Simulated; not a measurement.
# Liquid KCl (104 atoms) by DFT dynamics, part 4 of 4

What local order and mobility does KCl (104 atoms) show in DFT dynamics?

Kohn-Sham DFT, PBE+D3(BJ), PAW (set soft_2), plane waves.

The cell: 52 K and 52 Cl. Only the Γ point is sampled, in a cell whose shortest periodic width is 16 Å.

So far, density (g/cm³): step 5 (distances and neighbours late in the run) 1.47.

## 7. Functional HSE06+D3(BJ)

HSE06 mixes in a quarter of exact exchange at short range, which counters self-interaction, at a higher cost. Besides, the parameters of the dispersion term change with the functional.

This step: Kohn-Sham DFT, HSE06+D3(BJ), PAW (set soft_2), plane waves.

Contents of input.yaml:

```yaml
crystal:
  lattice:
    - [16.3778, 0.0, 0.0]
    - [0.0, 16.3778, 0.0]
    - [0.0, 0.0, 16.3778]
  atoms:
    [... the 104 atom lines of step 6 ...]
kpoints:
  mp_grid: { grid: [1, 1, 1] }
hamiltonian:
  xc: hse06
  dispersion: d3bj
scf:
  occupations: { method: fermi_dirac, width: 0.099 }
output:
  forces: true
  stress: true
  populations: true
  dos:
    method: { smearing: { sigma: 0.08 } }
    de: 0.1
    projected: { site_lists: { Cl: [Cl], K: [K] } }
  eigenvalues: true
```

The run is started by

```bash
> dft run input.yaml --threads 32 --pin off --max-ram 143360MiB --backend cuda --events-out ev --progress --plain --runs-dir out
```

Log:

```text
[...]
Warning: output.stress: scf.exx.energy_threshold = 1e-6 eV is looser than the 1.6e-7 eV advised for a stress under a hybrid functional (1e-8 eV for each atom of the cell: 104, of which 16 are counted). Every SCF of the exchange loop can meet its threshold on dr2 while the loop round them stops early: [...]
[...]
Crystal: 104 atoms, lattice volume = 4393.056 Å³
Basis set: ecut = 420 eV, 85735 PW (Γ), exchange–correlation on 240×240×240 points (8 copies of the dense FFT grid, shifted against one another)
Bands: 520, of which v1, the nominal top of the filled ones, is band 416 counted from 1 (415 counted from 0)
Symmetry: 1 space group operations
[...]
k-points: 1
[...]
SCF iter   1: F=—  HF=-136293.421818 eV  |F-HF|=—  |Δ(HF+E_count)|=         —  Δρ=1.08e-3  dr2=1.45e-1  ethr=1.77e-3  ⟨swp⟩=18.0  Hψ=3425  notcnv=0  reapply=1
[...]
SCF iter   2: F=—  HF=-136293.466903 eV  |F-HF|=—  |Δ(HF+E_count)|=   4.51e-2  Δρ=5.86e-4  dr2=2.03e-2  ethr=1.75e-5  ⟨swp⟩=7.0  Hψ=1758  notcnv=0  defer=5
[...]
SCF iter   4: F=-136293.466496 eV  HF=-136293.466505 eV  |F-HF|=9.28e-6  |Δ(HF+E_count)|=   1.56e-3  Δρ=7.52e-5  dr2=3.27e-4  ethr=2.86e-7  ⟨swp⟩=5.0  Hψ=1301  notcnv=0  defer=3
SCF 1 stopped early in 4 iterations: F = -136293.466496 eV  dr2 = 3.27e-4
[...]
Exchange kernel: α = 0.2500, screened, ω = 0.2079 Å⁻¹, Wigner–Seitz truncation, v(0) = 1036.7958 eV·Å³, q-mesh 1×1×1, nearest image of the exchange supercell L = 16.38 Å, pair-density grid 72×72×72, without the augmentation charges, whose exchange is taken in its separable form (sized by the pseudopotential files, 120×120×120 at the most)
Frozen-core exchange: fock
SCF iter   1: F=—  HF=-136378.821818 eV  |F-HF|=—  |Δ(HF+E_count)|=         —  Δρ=2.33e-3  dr2=2.68e-1  ethr=3.93e-7  ⟨swp⟩=19.0  Hψ=4017  notcnv=0  reapply=1
[...]
SCF iter   2: F=—  HF=-136378.734012 eV  |F-HF|=—  |Δ(HF+E_count)|=   8.78e-2  Δρ=1.13e-3  dr2=4.17e-2  ethr=3.93e-7  ⟨swp⟩=5.0  Hψ=1571  notcnv=0
[...]
SCF iter   6: F=-136378.821888 eV  HF=-136378.821890 eV  |F-HF|=1.77e-6  |Δ(HF+E_count)|=   3.07e-5  Δρ=1.06e-5  dr2=5.69e-6  ethr=1.22e-8  ⟨swp⟩=7.0  Hψ=1185  notcnv=0  defer=4
SCF 2 stopped early in 6 iterations: F = -136378.821888 eV  dr2 = 5.69e-6
  Residual-converged pass: ⟨swp⟩=4.0  Hψ=1450  notcnv=0  max |occ|·‖R‖ = 5.5e-6 eV (tolerance 6.7e-6 eV)  dr2=5.88e-6  dr2_onsite=1.68e-7  max |Δocc| = 3.0e-14
[...]
hybrid outer 1: dexx = +1.116e-1 eV, tail = 6.63e-5 eV
[...]
Frozen-core exchange: fock
SCF iter   1: F=—  HF=-136378.822629 eV  |F-HF|=—  |Δ(HF+E_count)|=         —  Δρ=1.40e-5  dr2=2.14e-6  ethr=3.98e-8  ⟨swp⟩=20.0  Hψ=2326  notcnv=3  reapply=1
[...]
SCF iter   2: F=—  HF=-136378.822629 eV  |F-HF|=—  |Δ(HF+E_count)|=   9.72e-8  Δρ=6.83e-6  dr2=5.62e-7  ethr=2.38e-10  ⟨swp⟩=4.0  Hψ=1437  notcnv=0
[...]
SCF iter   5: F=-136378.822629 eV  HF=-136378.822629 eV  |F-HF|=5.24e-10  |Δ(HF+E_count)|=   4.95e-9  Δρ=1.25e-7  dr2=1.46e-9  ethr=3.89e-12 (applied; sched 1.84e-12)  ⟨swp⟩=4.0  Hψ=1059  notcnv=0  defer=7
SCF 3 converged in 5 iterations: F = -136378.822629 eV  dr2 = 1.46e-9
[...]
hybrid outer 2: dexx = +9.937e-7 eV, tail = 2.01e-8 eV, Δε = 1.24e-3 eV (about 2.27e-5 eV left of the loop's levels), ΔF = 1.72e-3 eV/Å (tail 1.52e-4)
hybrid SCF converged: 2 outer / 11 inner (+4 warm-up), last move |dexx| = 9.94e-7 eV, tail = 2.01e-8 eV
Stability not checked: this state was not tested for a lower state beside it, because the functional holds exact exchange (a hybrid, or Hartree-Fock), whose exchange loop this test does not read (fock_operator; see scf.lower_state_search)
Free energy (F): -136378.822630 eV
Frozen-core exchange: fock
[...]
Internal energy: -136378.822630 eV  (E = F + TS)
E sigma→0 (E₀):  -136378.822630 eV
Entropy (-TS):   -0.000000 eV (-0.000 meV/atom)
Fermi energy:    1.511036 eV
[...]
Σ components = -136378.822630   (vs F -136378.822630, Δ=2.91e-11)
--- Forces (eV/Å), atoms counted from 1 ---
[... 104 lines of forces left out ...]
  max |Σ_I F_I| component: 5.08e-5 eV/Å
--- Stress (GPa, compression-positive) ---
       -0.894891       0.123462      -0.157495
        0.123462      -1.066757       0.082117
       -0.157495       0.082117      -0.594582
  P = ⅓ Tr σ = -0.8521 GPa (-8.521 kbar)
--- Band table (eV) ---
[... left out ...]
--- Löwdin populations: 104 sites ---
  site symbol       q [e]
[... 104 lines, one an atom, left out ...]
  spilling = 0.003612 (of n_electrons = 832.000000)
```

Wall time 33 s (1 × NVIDIA GB200 with 32 threads of Arm Neoverse V2, shared host); peak memory 15 GiB.

That memory is the host's.

The program notes that the exchange threshold is loose for the stress.

Geometry and reference: those of the single point at the last frame.

Forces differ from those of the single point at the last frame by 14 meV/Å r.m.s., 3.4 % of their size; the pressure by -0.31 GPa and the gap by +1.1 eV.

Numbers from this run:

```
free energy                                      : -136378.8226 eV
free energy per atom                             : -1311.3348 eV/atom
SCF cycles                                       : 15
pressure                                         : -0.8521 GPa
r.m.s. force component                           : 0.4145 eV/Å
longest force                                    : 2.023 eV/Å
Fermi energy                                     : 1.511 eV
gap (highest filled to lowest empty level) : 3.764 eV
spilling of the projection                       : 0.003612
```

Length of the force by element and coordination:

| element | coordination | atoms | mean length of the force (eV/Å) | spread | least | most |
| --- | --- | --- | --- | --- | --- | --- |
| Cl | all | 52 | 0.656 | 0.319 | 0.185 | 2.02 |
| Cl | 3 | 4 | 0.65 | 0.239 | 0.332 | 0.882 |
| Cl | 4 | 17 | 0.64 | 0.166 | 0.437 | 0.978 |
| Cl | 5 | 25 | 0.678 | 0.425 | 0.185 | 2.02 |
| Cl | 6 | 6 | 0.611 | 0.097 | 0.471 | 0.696 |
| K | all | 52 | 0.615 | 0.348 | 0.13 | 1.77 |
| K | 3 | 5 | 0.674 | 0.564 | 0.221 | 1.77 |
| K | 4 | 18 | 0.664 | 0.306 | 0.214 | 1.39 |
| K | 5 | 20 | 0.586 | 0.345 | 0.13 | 1.36 |
| K | 6 | 9 | 0.546 | 0.241 | 0.239 | 1.03 |

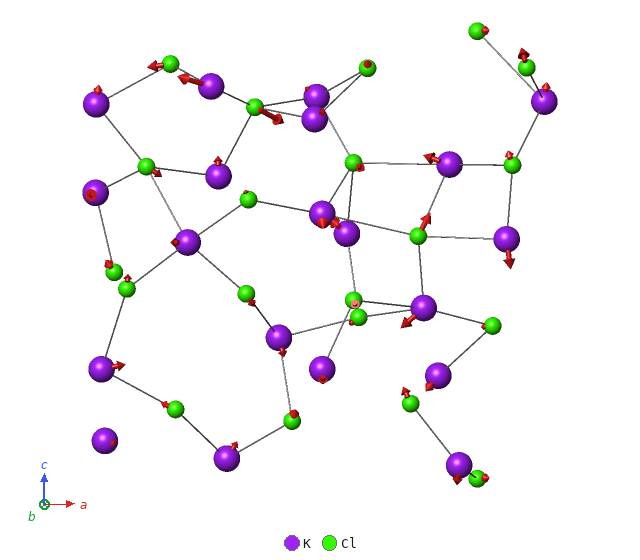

Forces as arrows; the longest in the cell is 2.02 eV/Å. Drawn is a slice 6 Å thick, seen along the normal of the ac plane. Bonds to atoms that aren't drawn are left out.

Löwdin charges by element and coordination (they lack the spilled electrons, 0.029 e an atom on average):

| element | coordination | atoms | mean charge (e) | spread | least | most |
| --- | --- | --- | --- | --- | --- | --- |
| Cl | all | 52 | -0.756 | 0.0095 | -0.780 | -0.738 |
| Cl | 3 | 4 | -0.771 | 0.0109 | -0.780 | -0.752 |
| Cl | 4 | 17 | -0.762 | - | -0.772 | -0.751 |
| Cl | 5 | 25 | -0.752 | - | -0.766 | -0.739 |
| Cl | 6 | 6 | -0.745 | - | -0.751 | -0.738 |
| K | all | 52 | 0.814 | 0.0142 | 0.790 | 0.857 |
| K | 3 | 5 | 0.835 | 0.0117 | 0.823 | 0.857 |
| K | 4 | 18 | 0.820 | 0.0104 | 0.801 | 0.842 |
| K | 5 | 20 | 0.809 | 0.0104 | 0.790 | 0.831 |
| K | 6 | 9 | 0.799 | - | 0.790 | 0.814 |

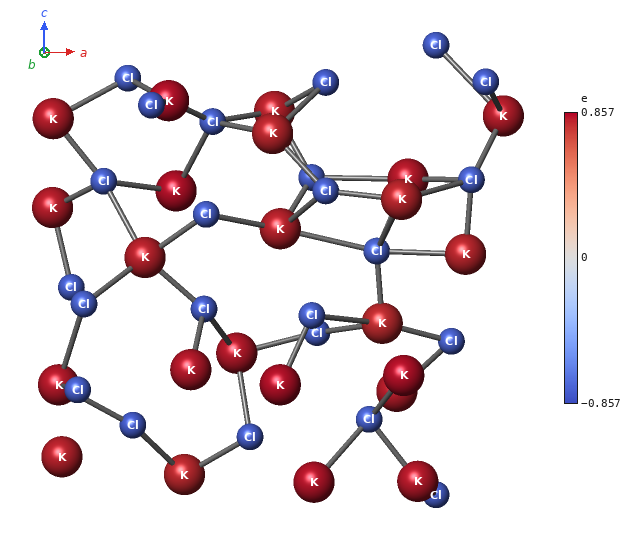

Atoms coloured by Löwdin charge. Drawn is a slice 7 Å thick, seen along the normal of the ac plane. Bonds to atoms that aren't drawn are left out.

Density of states as counts of states in windows of 1 eV (from the Fermi level), total and some projections:

| from (eV) | to (eV) | total | Cl p | K s |
| --- | --- | --- | --- | --- |
| -14 | -13 | 2.6 | 0.0 | 0.0 |
| -13 | -5 | 0.0 | 0.0 | 0.0 |
| -5 | -4 | 59.4 | 56.5 | 1.9 |
| -4 | -3 | 163.5 | 158.0 | 3.1 |
| -3 | -2 | 85.8 | 84.0 | 0.9 |
| -2 | -1 | 2.9 | 2.9 | 0.0 |
| -1 | 1 | 0.0 | 0.0 | 0.0 |
| 1 | 2 | 2.0 | 0.0 | 1.6 |
| 2 | 3 | 13.0 | 0.7 | 9.9 |
| 3 | 4 | 29.3 | 1.5 | 19.7 |
| 4 | 5 | 61.1 | 1.5 | 23.8 |

The curve was stored every 0.100 eV, coarse against its broadening of 0.08 eV, so these counts are rough.

Between -26 and -14 eV lie 413 more states.

The stored curve holds about 728 of the 832 electrons; the rest, give or take the few that broadening carries across the Fermi level, lie in deeper levels below its range.

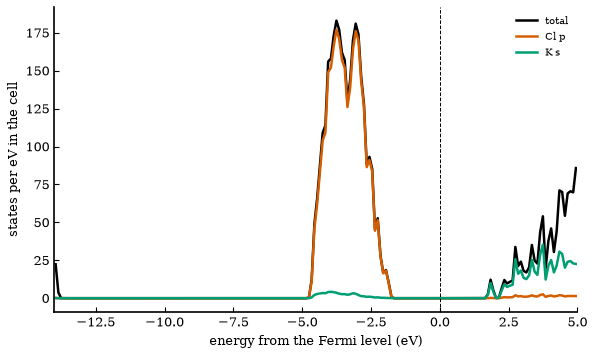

Total and projected density of states, with the broadening of the input.

Not all projections were asked for or kept, so they needn't add up to the total.

The levels nearest the highest filled one (over half full), pooled over k-points and spins:

| level less the highest filled one (eV) | occupation |
| --- | --- |
| -0.350 | 2 |
| -0.341 | 2 |
| -0.329 | 2 |
| -0.225 | 2 |
| -0.101 | 2 |
| 0 | 2 |
| 3.76 | 0 |
| 4.22 | 0 |
| 4.41 | 0 |
| 4.63 | 0 |
| 4.65 | 0 |
| 4.70 | 0 |

## 8. Outcome

```
mean temperature, second half (liquid at 1150 K)                                : 1134 K
temperature swing, second half (liquid at 1150 K)                               : 69.42 K
mean pressure, second half (liquid at 1150 K)                                   : -0.0758 GPa
slope of the conserved energy against time, by least squares (liquid at 1150 K) : -0.0026 meV/atom/ps
free energy per atom                                                            : -1310.4675 eV/atom
pressure                                                                        : -0.5417 GPa
r.m.s. force component                                                          : 0.4084 eV/Å
gap (highest filled to lowest empty level)                                : 2.617 eV
wall time of the 5 DFT runs                                                     : 21 min
```

**Reading.** Liquid at 1150 K: by the end of the lags followed (1.87 ps), the least mobile element has a mean square displacement of 9.9 Å², still rising in step with time, as in a fluid. Liquid at 1150 K: the slope of the later half of the mean square displacement gives diffusion coefficients of about 1.0e-4 cm²/s (Cl) and 7.4e-5 cm²/s (K); over so short a run these are rough. Filled and empty levels are parted by 2.62 eV (at Γ alone); a semilocal functional tends to put such gaps too low. In a disordered cell it changes from sample to sample and from frame to frame. HSE06 at the same geometry puts the gap at 3.76 eV, a change of +1.15 eV.

What to keep in mind: The pressure of a single frame lacks the kinetic term, about 0.37 GPa here.

[Logs are printed without paths, hosts, clocks, repeated set-up lines and the standing remarks that a program may print on its own settings, such as how far it seeks lower states.]

[Hosts, paths, dates, database ids (printed as entryN), source tags and the programs' standing remarks are cut or masked in the printed files.]
